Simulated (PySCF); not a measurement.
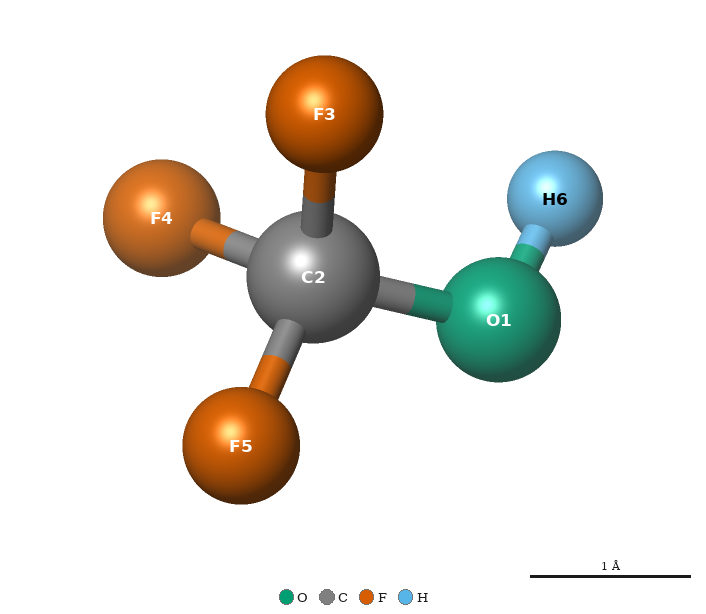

The atoms are numbered. The geometry was computed by an optimisation with GFN2-xTB. No frequency run is at hand to confirm it as a minimum.

Describe the coordination of atom 1.

O1 has 2 neighbours (C2 at 1.32, H6 at 0.97 Å); the arrangement is bent.

Describe the coordination of atom 2.

C2 has 4 neighbours (O1 at 1.32, F3 at 1.35, F4 at 1.35, F5 at 1.32 Å); the arrangement is tetrahedral.

Cost: the TDDFT B3LYP/def2-SVPD run behind this (6 atoms in its input) took 7.6 s of wall time on one thread (processor not recorded).
